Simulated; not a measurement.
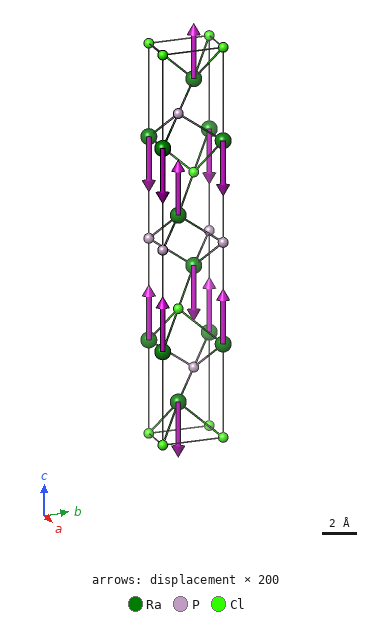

A relaxation of crystalline Ra₂PCl (built on the Ba2PCl-type type) (coarse preliminary run). The starting structure is drawn; purple arrows show the displacements (the part carried along by the change of the cell is left out), 200 times their true length.

The picture is a ball-and-stick view of the conventional cell (3 times the calculation's cell), seen slightly off an axis. Lengths and directions refer to the drawn axes.

Case: volume 39.524 Å^3/atom.

All numbers below come from DFT PBE, scalar-relativistic, plane waves, PAW.

The input:
```yaml
crystal:
  lattice:
    - [2.3934209372, 1.3818422224, 7.9669759851]
    - [-2.3934209372, 1.3818422224, 7.9669759851]
    - [0.0, -2.7636844448, 7.9669759851]
  atoms:
    - { symbol: Ra, position: [0.2394130033, 0.2394130033, 0.2394130033] }
    - { symbol: Ra, position: [0.7605869967, 0.7605869967, 0.7605869967] }
    - { symbol: P, position: [0.5, 0.5, 0.5] }
    - { symbol: Cl, position: [0.0, 0.0, 0.0] }
basis:
  ecutwfc: 600
  ecutrho_ratio: 5
kpoints:
  mp_grid: { grid: [4, 4, 4] }
hamiltonian:
  xc: pbe
scf:
  occupations: { method: gaussian, width: 0.05 }
output:
  forces: true
  stress: true
  eigenvalues: true
relax:
  f_tol: 0.01
  max_steps: 40
  cell: { stress_tol: 0.1, fix: [volume] }
```

Atoms of which element are displaced furthest, and by how much?

Answer. Radium: up to 0.017 Å, against 0.000 Å for chlorine.

Describe the change and its energy.

Answer. The largest moves relative to the cell, 0.017 Å, are those of Ra1 and Ra2. Ra2 goes along −c. Cl and P stay in place. The drawn cell changes at constant volume: a = b 4.787 → 4.797 Å (+0.2 %), c 23.901 → 23.796 Å (−0.4 %). Among the contacts that change: Ra1–Cl4 3.560 → 3.548 Å, Ra1–P3 3.265 → 3.275 Å. The space group stays R-3m (No. 166). After 2 accepted moves (3 points after the start) the energy has fallen by 2.2 meV per cell of the calculation. Largest force component: 0.098 eV/Å at the start, 0.0028 eV/Å at the end. Pressure: 0.11 GPa at the start and −0.04 GPa at the end. At 1 point the geometry stayed and the basis and grid were re-selected for the new cell (energy shift of less than 0.05 meV per cell of the calculation at most each time).

A run of the PBE fixed-volume relaxation behind this (4 atoms in its input) needed 17 s on 2 threads of Arm Neoverse V2, with a peak memory of 0.82 GiB. The command was `dft run input.yaml --threads 2 --pin off --max-ram 3072MiB --backend cpu --events-out ev --progress --plain --runs-dir out`. The host was shared with other jobs. The program was a development build.
